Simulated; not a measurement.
# Stack of 1T-VSe2 under blue phosphorene, upper layer turned by 180° in a perpendicular field

What dipole does a perpendicular field induce in the stack of 1T-VSe2 under blue phosphorene, upper layer turned by 180°? A positive field points along +c.

Program: an electronic-structure code. Level of theory: plane-wave DFT, RPBE+U-D3(BJ), built-in PAW. Results are calculated unless marked as measured.

### 1. Starting point

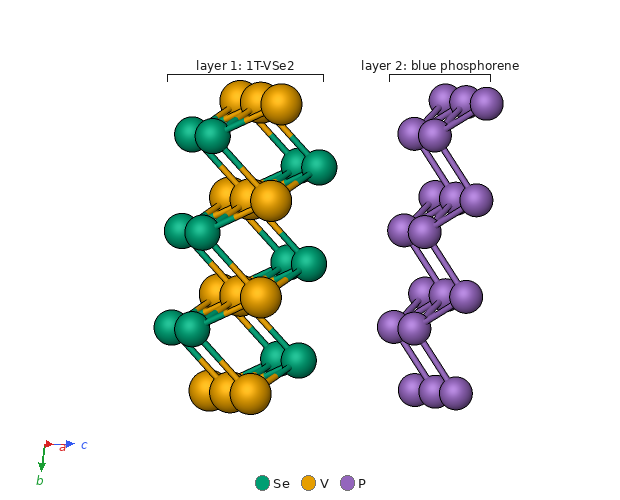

The starting structure, seen from the side, with the c axis across the page (selenium teal, vanadium orange, phosphorus purple). 2×3×1 cells are drawn. Bonds to atoms that aren't drawn are left out. Some periodic images of atoms are drawn too.

The cell holds 5 atoms: 2 Se, 1 V and 2 P. Cell: a = 3.305 Å, b = 3.305 Å, c = 25.882 Å, α = 90.0°, β = 90.0°, γ = 120.0°. Regions: layer 1: 1T-VSe2, 3 atoms (2 Se and 1 V); layer 2: blue phosphorene, 2 atoms (2 P). Vacuum lies along c.

### 2. Relaxing the slab

The starting cell is a guess, so the in-plane lattice and the atoms are relaxed first, with the slab cut off from its images along the normal. The program lengthens the vector along the normal by itself, so c and the volume that it reports differ from the typed ones.

The input, input.yaml:

```yaml
crystal:
  lattice:
    - [3.305, 0.0, 0.0]
    - [-1.6525, 2.8622139595, 0.0]
    - [0.0, 0.0, 25.881766888]
  atoms:
    - { symbol: Se, position: [0.6666666667, 0.3333333333, 0.3477351465] }
    - { symbol: V, position: [0.0, 0.0, 0.4151912615], spin: 1.0 }
    - { symbol: Se, position: [0.3333333333, 0.6666666667, 0.4826473765] }
    - { symbol: P, position: [0.6666666667, 0.3333333333, 0.6043546778] }
    - { symbol: P, position: [0.0, 0.0, 0.6522648535] }
  periodic: [true, true, false]
magnetization:
  spin_polarized: true
kpoints:
  mp_grid: { grid: [12, 12, 1] }
hamiltonian:
  xc: rpbe
  dispersion: d3bj
  hubbard: { sites: [{ species: V, l: d, u_eff: 2.0 }] }
scf:
  occupations: { method: fermi_dirac, width: 0.05 }
  convergence: { dr2_threshold: 1.0e-09 }
relax:
  f_tol: 0.004
  max_steps: 90
  cell: {}
output:
  write_potential: true
  write_density: true
  volumetric_format: npy
```

Started as:

```
> dft run input.yaml --threads 4 --pin off --max-ram 6144MiB --backend cpu --events-out ev --progress --plain --runs-dir out
```

Numbers of over 12 decimals in the logs are rounded to 6 here.

Log:

```text
Warning: crystal.periodic: the lattice vector that does not repeat stood 0.000° off the slab's normal, 25.882 Å along it as the deck builds it. The run solves the slab on a vector along the normal, 39.564 Å long, with every atom where it was (on the deck's vector they left 18.00 Å outside them, and the widest stretch free of ions among them is 3.15 Å). A fractional position that the run reports is one of the run's ce [...]
Warning: relax.cell: scf.convergence.dr2_threshold = 1e-9 eV is looser than the 1.56368455457e-10 eV advised for a relaxation that steers and ends on the stress (1e-10 eV for each atom of the cell: 5, times the square of relax.cell.stress_2d_tol = 0.05 N/m over 17.9 Å (the atoms' height at the walk's start and 5 Å past either face), 2.796e-2 GPa, over a crystal's default 0.05). What an SCF threshold leaves in a stress goes as its square root, and in the free energy as the threshold itself, and one threshold admits the most on a small cell: [figures from the program's tests cut] Set scf.convergence.dr2_threshold to 1.56368455457e-10 eV or tighter. [rest of the remark cut]
crystal.periodic: the lattice vector that does not repeat stood 0.000° off the slab's normal, 25.882 Å along it as the deck builds it. The run solves the slab on a vector along the normal, 39.564 Å long, with every atom where it was (on the deck's vector they left 18.00 Å outside them, and the widest stretch free of ions among them is 3.15 Å). A fractional position that the run reports is one of the run's cell, which [...]
Se: projections on atomic orbitals take those of the free atom [Ar] 3d10 4s2 4p4, of charge +0.00 (hamiltonian.pseudopotentials.projection_atoms); the dataset's partial waves leave at most 2.3e-6 of an orbital's norm unspanned inside its sphere
V: projections on atomic orbitals take those of the free atom [Ne] 3s2 3p6 3d3 4s2, of charge +0.00 (hamiltonian.pseudopotentials.projection_atoms); the dataset's partial waves leave at most 5.8e-7 of an orbital's norm unspanned inside its sphere
P: projections on atomic orbitals take those of the free atom [Ne] 3s2 3p3, of charge +0.00 (hamiltonian.pseudopotentials.projection_atoms); the dataset's partial waves leave at most 1.0e-7 of an orbital's norm unspanned inside its sphere
Engine: dft, aarch64-unknown-linux-gnu
Pseudopotentials: kind: paw
Pseudopotential: Se, paw, valence charge 16, recommended cutoff 420 eV (normal), Se.paw
Pseudopotential: V, paw, valence charge 13, recommended cutoff 420 eV (normal), V.paw
Pseudopotential: P, paw, valence charge 5, recommended cutoff 420 eV (normal), P.paw
Functional definition: RPBE
  parameter kappa = 0.804
  parameter beta = 0.066725
  exchange = rpbe_x(kappa = kappa, mu = beta*pi^2/3)
  correlation = pbe_c(beta = beta)
Crystal: 5 atoms, lattice volume = 374.256 Å³
Basis set: ecut = 420 eV, 7453 PW (Γ), exchange–correlation on 48×48×540 points (8 copies of the dense FFT grid, shifted against one another)
Bands: 34, of which v1, the nominal top of the filled ones, is band 28 counted from 1 (27 counted from 0)
Symmetry: 6 space group operations
Space group: P3m1 (ITA 156), of the structure as read, at distance tolerance 7.2e-5 Å
Magnetic group: BNS 156.49 (UNI 1279), of the structure as read, at distance tolerance 7.2e-5 Å
k-points: 19 of 144 (time reversal used)
Non-local potential: Se, projectors of the file, l = 0: 2, l = 1: 2, l = 2: 3, l = 3: 1
Non-local potential: V, projectors of the file, l = 0: 3, l = 1: 2, l = 2: 3, l = 3: 1
Non-local potential: P, projectors of the file, l = 0: 2, l = 1: 2, l = 2: 2
PAW form: soft (Blöchl's): semilocal exchange-correlation on the pseudo side does not see the compensation charge
PAW frozen core: Se, regenerated for the run's functional, and the local potential with it (the file was generated under x = pbe(κ = 0.804, μ = 0.219515), c = pbe(β = 0.066725))
PAW frozen core: V, regenerated for the run's functional, and the local potential with it (the file was generated under x = pbe(κ = 0.804, μ = 0.219515), c = pbe(β = 0.066725))
PAW frozen core: P, regenerated for the run's functional, and the local potential with it (the file was generated under x = pbe(κ = 0.804, μ = 0.219515), c = pbe(β = 0.066725))
PAW one-centre angular grid: Se, 590 points (default); XC on 64 Gauss nodes
PAW one-centre angular grid: V, 590 points (default); XC on 64 Gauss nodes
PAW one-centre angular grid: P, 110 points (default); XC on 64 Gauss nodes
Starting moments: Σ|m| = 1 μB on 1 of 5 sites
Initial wavefunctions: pseudopotential atomic-orbital guess
Functional: x = rpbe, c = pbe(β = 0.066725)
SCF iter   1: F=—  HF=-15392.509193 eV  |F-HF|=—  |Δ(HF+E_count)|=         —  Δρ=1.04e-2 (↑8.97e-3 ↓1.04e-2)  dr2=2.03e0  dr2_m=2.21e-2  M=0.846 μB ∫|m|=1.303 μB  β_m=1.00  ethr=3.10e-3  ⟨swp⟩=13.2  Hψ=8126  notcnv=0
preconditioner: auto → none  [metal: Δε(μ)=0.166 eV  Ē_g=7.527 eV  σ=0.050 eV  W_gap=0.48  n_scr=24 (ndim 8)  ℏωp=10.0 eV  f_vac=0.700  D(μ)=1.26/eV (n_scr^D=8)  sad-step TF]
SCF iter   2: F=—  HF=-15392.458064 eV  |F-HF|=—  |Δ(HF+E_count)|=   5.11e-2  Δρ=8.45e-3 (↑8.45e-3 ↓6.35e-3)  dr2=2.64e0  dr2_m=4.11e-2  M=0.957 μB ∫|m|=1.599 μB  β_m=1.00  ethr=3.10e-3  ⟨swp⟩=2.6  Hψ=2003  notcnv=0  defer=9
preconditioner: auto → Resta (q_TF=auto, 1.982 Å⁻¹)  ε∞=2.8  [insulator: Δε(μ)=0.143 eV  Ē_g=7.356 eV  σ=0.050 eV  W_gap=0.59  n_scr=24 (ndim 8)  ℏωp=10.0 eV  f_vac=0.700  D(μ)=1.21/eV (n_scr^D=8)  ε∞_Penn≈2.8  vacuum switching on, ρ_ref=3.9e-3 e/Å³]
spin=Collinear: Resta preconditioning applied to the charge; magnetization (m = ρ↑ − ρ↓) channel mixes plain (no charge-response kernel on spin).
SCF iter   3: F=—  HF=-15392.370739 eV  |F-HF|=—  |Δ(HF+E_count)|=   8.73e-2  Δρ=7.12e-3 (↑6.97e-3 ↓7.12e-3)  dr2=1.18e0  dr2_m=1.45e-3  M=0.992 μB ∫|m|=1.675 μB  β_m=1.00  ethr=3.10e-3  ⟨swp⟩=3.5  Hψ=2575  notcnv=0  defer=13
SCF iter   4: F=—  HF=-15392.306147 eV  |F-HF|=—  |Δ(HF+E_count)|=   6.46e-2  Δρ=4.91e-3 (↑2.47e-3 ↓4.91e-3)  dr2=3.64e-1  dr2_m=1.68e-2  M=1.109 μB ∫|m|=1.864 μB  β_m=1.00  ethr=2.14e-3  ⟨swp⟩=2.8  Hψ=2039  notcnv=0  defer=18
SCF iter   5: F=—  HF=-15392.332677 eV  |F-HF|=—  |Δ(HF+E_count)|=   2.65e-2  Δρ=3.89e-3 (↑3.89e-3 ↓2.43e-3)  dr2=5.50e-2  dr2_m=2.60e-2  M=1.260 μB ∫|m|=2.048 μB  β_m=1.00  ethr=6.61e-4  ⟨swp⟩=2.7  Hψ=1871  notcnv=0  defer=18
SCF iter   6: F=—  HF=-15392.369856 eV  |F-HF|=—  |Δ(HF+E_count)|=   3.72e-2  Δρ=1.94e-3 (↑1.94e-3 ↓7.78e-4)  dr2=3.40e-2  dr2_m=5.49e-3  M=1.319 μB ∫|m|=2.158 μB  β_m=1.00  ethr=1.00e-4  ⟨swp⟩=3.1  Hψ=2704  notcnv=0  defer=20
[...]
SCF iter   5: F=—  HF=-15393.852521 eV  |F-HF|=—  |Δ(HF+E_count)|=   1.24e-6  Δρ=9.29e-6 (↑9.29e-6 ↓4.03e-6)  dr2=6.18e-7  dr2_m=9.23e-8  M=0.856 μB ∫|m|=1.320 μB  ethr=4.80e-8  ⟨swp⟩=1.9  Hψ=7937  notcnv=0
SCF iter   6: F=—  HF=-15393.852522 eV  |F-HF|=—  |Δ(HF+E_count)|=   2.80e-7  Δρ=1.45e-6 (↑1.38e-6 ↓1.45e-6)  dr2=4.99e-8  dr2_m=1.03e-9  M=0.856 μB ∫|m|=1.321 μB  ethr=1.12e-9  ⟨swp⟩=1.9  Hψ=9422  notcnv=0
SCF iter   7: F=—  HF=-15393.852522 eV  |F-HF|=—  |Δ(HF+E_count)|=   1.70e-9  Δρ=3.80e-7 (↑3.80e-7 ↓2.51e-7)  dr2=3.42e-9  dr2_m=5.07e-11  M=0.856 μB ∫|m|=1.322 μB  ethr=9.08e-11  ⟨swp⟩=1.8  Hψ=8465  notcnv=0
SCF iter   8: F=—  HF=-15393.852522 eV  |F-HF|=—  |Δ(HF+E_count)|=  3.42e-10  Δρ=1.32e-7 (↑1.32e-7 ↓1.10e-7)  dr2=1.34e-9  dr2_m=1.32e-11  M=0.856 μB ∫|m|=1.322 μB  ethr=6.22e-12  ⟨swp⟩=2.0  Hψ=8646  notcnv=0
SCF iter   9: F=-15393.852522 eV  HF=-15393.852522 eV  |F-HF|=1.09e-11  |Δ(HF+E_count)|=  1.69e-10  Δρ=4.20e-8 (↑2.81e-8 ↓4.20e-8)  dr2=1.29e-11  dr2_m=2.65e-12  M=0.856 μB ∫|m|=1.322 μB  ethr=1.82e-12  ⟨swp⟩=2.0  Hψ=6946  notcnv=0
SCF iter  10: F=-15393.852522 eV  HF=-15393.852522 eV  |F-HF|=3.93e-10  |Δ(HF+E_count)|=    0.00e0  Δρ=4.32e-8 (↑2.87e-8 ↓4.32e-8)  dr2=1.58e-11  dr2_m=2.72e-12  M=0.856 μB ∫|m|=1.322 μB  ethr=1.00e-12  ⟨swp⟩=1.8  Hψ=7544  notcnv=0
SCF 2 converged in 10 iterations: F = -15393.852522 eV  dr2 = 1.58e-11
SCF iter   1: F=—  HF=-15393.590121 eV  |F-HF|=—  |Δ(HF+E_count)|=         —  Δρ=6.94e-3 (↑6.94e-3 ↓4.05e-4)  dr2=1.05e-1  dr2_m=3.84e-2  M=0.803 μB ∫|m|=1.160 μB  ethr=1.82e-6  ⟨swp⟩=1.3  Hψ=33429  notcnv=0
preconditioner: auto → none  [metal: Δε(μ)=0.075 eV  Ē_g=8.717 eV  σ=0.050 eV  W_gap=0.35  n_scr=24 (ndim 8)  ℏωp=10.6 eV  f_vac=0.743  D(μ)=1.10/eV (n_scr^D=8)]
SCF iter   2: F=—  HF=-15393.862470 eV  |F-HF|=—  |Δ(HF+E_count)|=         —  Δρ=1.64e-3 (↑1.64e-3 ↓7.84e-4)  dr2=3.26e-1  dr2_m=8.84e-4  M=0.835 μB ∫|m|=1.254 μB  ethr=1.82e-6  ⟨swp⟩=2.0  Hψ=20338  notcnv=0
SCF iter   3: F=—  HF=-15393.852631 eV  |F-HF|=—  |Δ(HF+E_count)|=   9.84e-3  Δρ=9.98e-5 (↑9.98e-5 ↓9.18e-5)  dr2=2.75e-3  dr2_m=5.22e-6  M=0.858 μB ∫|m|=1.324 μB  ethr=1.82e-6  ⟨swp⟩=2.0  Hψ=8587  notcnv=0
SCF iter   4: F=—  HF=-15393.852519 eV  |F-HF|=—  |Δ(HF+E_count)|=   1.13e-4  Δρ=4.88e-5 (↑4.88e-5 ↓2.43e-5)  dr2=9.31e-5  dr2_m=9.52e-7  M=0.857 μB ∫|m|=1.323 μB  ethr=1.82e-6  ⟨swp⟩=1.3  Hψ=6339  notcnv=0
SCF iter   5: F=—  HF=-15393.852521 eV  |F-HF|=—  |Δ(HF+E_count)|=   2.66e-6  Δρ=5.34e-6 (↑5.34e-6 ↓4.33e-6)  dr2=2.54e-6  dr2_m=1.70e-8  M=0.856 μB ∫|m|=1.322 μB  ethr=1.69e-7  ⟨swp⟩=1.6  Hψ=6452  notcnv=0
SCF iter   6: F=—  HF=-15393.852522 eV  |F-HF|=—  |Δ(HF+E_count)|=   2.86e-7  Δρ=2.76e-6 (↑2.76e-6 ↓1.60e-6)  dr2=3.91e-7  dr2_m=5.20e-9  M=0.856 μB ∫|m|=1.322 μB  ethr=4.61e-9  ⟨swp⟩=1.9  Hψ=8321  notcnv=0
SCF iter   7: F=—  HF=-15393.852522 eV  |F-HF|=—  |Δ(HF+E_count)|=   9.39e-9  Δρ=1.03e-6 (↑1.03e-6 ↓7.45e-7)  dr2=2.68e-8  dr2_m=1.20e-9  M=0.856 μB ∫|m|=1.322 μB  ethr=7.10e-10  ⟨swp⟩=1.9  Hψ=8019  notcnv=0
SCF iter   8: F=—  HF=-15393.852522 eV  |F-HF|=—  |Δ(HF+E_count)|=   1.15e-8  Δρ=2.81e-7 (↑2.81e-7 ↓2.42e-7)  dr2=2.59e-9  dr2_m=4.01e-11  M=0.856 μB ∫|m|=1.322 μB  ethr=4.87e-11  ⟨swp⟩=2.0  Hψ=9081  notcnv=0
SCF iter   9: F=—  HF=-15393.852522 eV  |F-HF|=—  |Δ(HF+E_count)|=  2.67e-10  Δρ=1.71e-7 (↑1.71e-7 ↓1.41e-7)  dr2=1.20e-9  dr2_m=1.06e-11  M=0.856 μB ∫|m|=1.322 μB  ethr=4.70e-12  ⟨swp⟩=2.0  Hψ=8897  notcnv=0
SCF iter  10: F=-15393.852522 eV  HF=-15393.852522 eV  |F-HF|=8.91e-11  |Δ(HF+E_count)|=  7.64e-11  Δρ=5.20e-8 (↑5.20e-8 ↓2.60e-8)  dr2=2.61e-11  dr2_m=2.55e-12  M=0.856 μB ∫|m|=1.322 μB  ethr=1.82e-12  ⟨swp⟩=1.6  Hψ=7528  notcnv=0
SCF iter  11: F=-15393.852522 eV  HF=-15393.852522 eV  |F-HF|=2.18e-11  |Δ(HF+E_count)|=  2.91e-11  Δρ=5.06e-8 (↑5.06e-8 ↓2.58e-8)  dr2=2.32e-11  dr2_m=2.54e-12  M=0.856 μB ∫|m|=1.322 μB  ethr=1.00e-12  ⟨swp⟩=1.7  Hψ=8412  notcnv=0
SCF 3 converged in 11 iterations: F = -15393.852522 eV  dr2 = 2.32e-11
a single-point calculation of the run's input, under the relaxation's own `scf.mixing.negative_modes` where the relaxation goes by `scf.lower_state_search: light` itself or types `scf.max_iter`, was made at the relaxed geometry, from the atoms, in 60 SCF iterations in all. It converged -0.0 meV from the relaxation's final energy, with moments (-0.08, 0.90, -0.06, -0.01, -0.01 Bohr magnetons, atom by atom), which does not count as lower, and the relaxation's result stands. No further magnetic order was relaxed to its end, and one can end lower (see `relax.adjacent_minimum`).
SCF converged after 8 iterations
Magnetization: 0.8564 μB (27.9282 up, 27.0718 down)
Absolute magnetization: 1.3129 μB (∫|ρ↑−ρ↓|, with the PAW one-centre terms)
Spin contamination: 0.1176 ħ² per cell (⟨S²⟩ above its minimum at these occupations)
Per-site moments (μB) at R_I (Å): [(-0.077200, 0.997581), (0.899066, 0.992262), (-0.058451, 0.992262), (-0.012467, 0.900416), (-0.00665128, 0.900416)]
Free energy (F): -15393.852522 eV
Harris-Foulkes:  -15393.852522 eV  (|F-HF|=9.20e-10)
Internal energy: -15393.843828 eV  (E = F + TS)
E sigma→0 (E₀):  -15393.848175 eV
Entropy (-TS):   -0.008693 eV (-1.739 meV/atom)
Fermi energy:    -4.556111 eV
--- Per-component energies (eV) ---
  E_band       = -1750.053532
  E_kinetic    = 730.462288
  E_local      = -249777.408217  (includes V_loc(G=0)·N_el)
  E_nonlocal   = -1172.801132
  E_hartree    = 124366.492969
  E_xc         = -469.311222
  E_vxc        = -492.389704  (∫ρ·V_xc dr)
  E_hubbard    = 2.225642  (on-site DFT+U / exact-exchange correction)
  E_vhub       = 0.389490  (the Hubbard potential's part of the band-sum identity)
  E_paw        = -6096.622643  (= ΣΔE_a)
  E_vpaw       = 228.709242  (= ΣTr[D̂ρ^β])
  E_aug_tail   = -0.000826  (compensation charges beyond the density's cutoff)
  E_ewald      = 117034.507579
  E_disp       = -10.726117  (pairwise vdW)
  E_core_change = -0.662150  (= ΣΔE_core)
  E_smearing   = -0.008693  (= −TS)
  E_closure    = -0.000000  (closes the sum)
  Σ components = -15393.852522   (vs F -15393.852522, Δ=0.00e0)
--- Forces (eV/Å), atoms counted from 1 ---
  atom   1  Se     0.00000000     0.00000000    -0.00085671
  atom   2  V     -0.00000000    -0.00000000     0.00088445
  atom   3  Se    -0.00000000    -0.00000000     0.00010493
  atom   4  P      0.00000000    -0.00000000    -0.00040741
  atom   5  P      0.00000000     0.00000000     0.00026710
  max |Σ_I F_I| component: 7.64e-6 eV/Å
--- 2D stress c σ (N/m, compression-positive) ---
        0.009009      -0.000000       0.000000
       -0.000000       0.009009      -0.000000
        0.000000      -0.000000       0.000000
  P = ½ c Tr σ = 0.0090 N/m
--- Band table (eV; the first three rows and the last of 38) ---
  k-point 0 ↑: bands = [... 24 lower, -5.7841, -5.4349, -5.4349, -3.7507, -3.7507, -3.0118, -1.8878, -1.8878, ... 2 higher]
  k-point 1 ↑: bands = [... 24 lower, -5.8364, -5.6095, -5.5732, -4.4643, -3.6289, -2.7268, -2.1339, -1.7229, ... 2 higher]
  k-point 2 ↑: bands = [... 24 lower, -6.6361, -5.8445, -5.7220, -5.0463, -3.5894, -3.3675, -2.2631, -1.7267, ... 2 higher]
  k-point 18 ↓: bands = [... 24 lower, -7.6617, -7.5301, -7.2275, -3.5050, -2.6460, -2.6016, -2.5219, -1.5679, ... 2 higher]
  the weakly bound empty levels are not read free of the cell's end (hubbard_term)
--- Relaxed structure (11 steps of the walk, 10 accepted, 1 SCFs on fresh bases) ---
  F+E_penalty+E_count = -15393.85252163 eV   max|allowed force component| = 8.860e-4 eV/Å   (the final SCF, on the basis selected at the relaxed cell)
  cell:  # Å, volume = 333.3615 Å³
    - [3.119212, 0, 0]
    - [-1.559606, 2.701317, 0]
    - [0, 0, 39.563534]
  atoms:
    - { symbol: Se, position: [0.666667, 0.333333, 0.244877] }
    - { symbol: V, position: [-1.7144722275844668e-17, 5.1810407815894504e-17, 0.285675] }
    - { symbol: Se, position: [0.333333, 0.666667, 0.325983] }
    - { symbol: P, position: [0.666667, 0.333333, 0.374589] }
    - { symbol: P, position: [-4.815326664886585e-17, 5.1810407815894504e-17, 0.405767] }
```

Wall time 9.8 min (4 threads of Arm Neoverse V2, shared host); peak memory 2.3 GiB; 39 min of CPU time.

Relaxation path:

```tsv
step	energy less that of the first step (eV)	largest force component (eV/Å)	volume (Å³)
1	0.0000	1.8151	374.26
2	-0.6467	0.7328	354.18
3	-0.9464	0.4177	330.29
4	-1.0820	0.3401	323.96
5	-1.2379	0.3005	324.53
6	-1.3424	0.3441	327.08
7	-1.1124	1.4553	362.24
8	-1.3504	0.4776	333.99
9	-1.3593	0.0167	333.57
10	-1.3593	0.0048	333.36
11	-1.3593	0.0008	333.36
12*	-1.3574	0.0009	333.36
12*	-1.3574	0.0009	333.36
```

Relaxation steps marked * repeat the geometry before them on a plane-wave basis chosen anew for their cell, so energy and pressure can jump there. Relaxation step 7 was tried and not accepted.

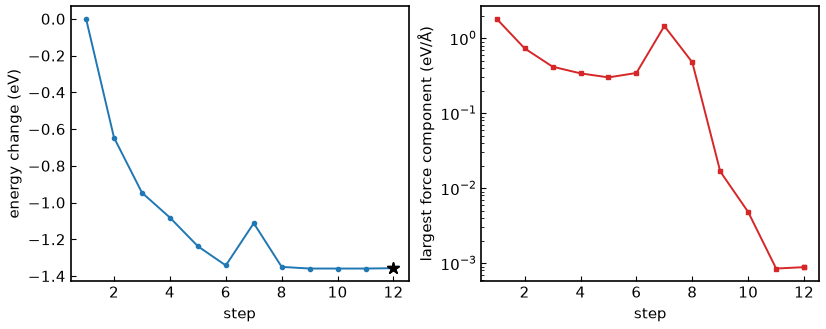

Energy and largest force along the relaxation. Stars mark steps on a basis chosen anew.

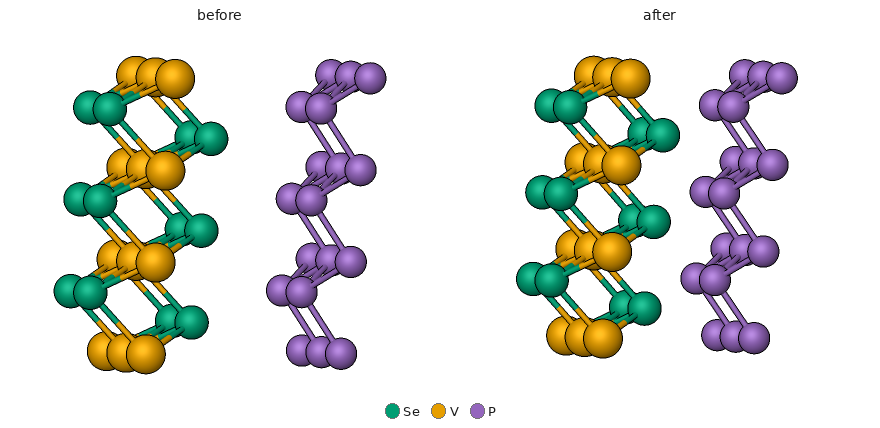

The structure before and after the relaxation, drawn at the same scale. Bonds to atoms that aren't drawn are left out.

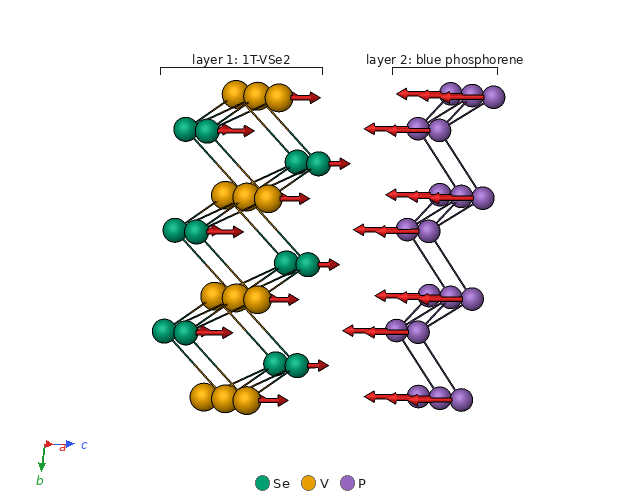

Displacements in the relaxation, exaggerated, measured against the changing cell; the longest in the cell stands for 0.83 Å. Bonds to atoms that aren't drawn are left out. 2×3×1 cells are drawn. Some periodic images of atoms are drawn too.

```tsv
cell as run	before	after	change
a (Å)	3.305	3.119	-5.6 %
b (Å)	3.305	3.119	-5.6 %
```

The atoms that moved most (Å, along periodic axes as changes of fractional coordinates times the final cell, across vacuum about the mean position):

```tsv
atom	dx	dy	dz	length
P5	0.000	0.000	-0.828	0.828
P4	0.000	0.000	-0.822	0.822
Se1	0.000	0.000	0.688	0.688
V2	0.000	0.000	0.556	0.556
Se3	0.000	0.000	0.405	0.405
```

The relaxed structure:

```xyz
5
Lattice="3.1192 0.0000 0.0000 -1.5596 2.7013 0.0000 0.0000 0.0000 39.5635" Properties=species:S:1:pos:R:3
Se    1.5596    0.9004    9.6882
V     0.0000    0.0000   11.3023
Se    0.0000    1.8009   12.8971
P     1.5596    0.9004   14.8200
P     0.0000    0.0000   16.0536
```

This step gave:

```yaml
energy_at_zero_smearing: -15393.8482 eV
total_moment: 0.8564 μB
site_moments: -0.07720, 0.8991, -0.05845, -0.01247, -0.006651 μB
```

Site moment by atom:

```tsv
atom	site moment (μB)
Se1	-0.077
V2	0.899
Se3	-0.058
P4	-0.012
P5	-0.007
```

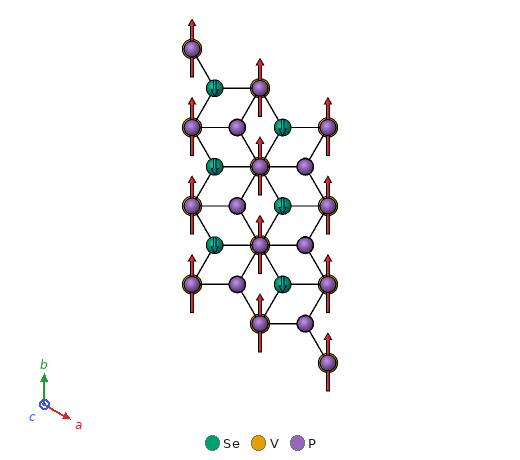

Site moment as arrows, the longest 0.899 μB. Up and down stand for the sign. Arrows give size and sign along the axis of quantisation, drawn up and down the page. Each arrow also spans its atom, so small moments look longer than they are. The two directions have two colours. Bonds to atoms that aren't drawn are left out. 2×3×1 cells are drawn. Some periodic images of atoms are drawn too.

The lattice constant a goes from 3.305 to 3.119 Å.

(Continued in part 2 of 4.)

[Logs are printed without paths, hosts, clocks, repeated set-up lines and the standing remarks that a program may print on its own settings, such as how far it seeks lower states.]

[Hosts, paths, dates, database ids (printed as entryN), source tags and the programs' standing remarks are cut or masked in the printed files.]

[Maps of the electrostatic potential energy from the program leave out the sawtooth potential of an applied field or a dipole correction, so their vacuum need not be flat; planar profiles and work functions include it.]
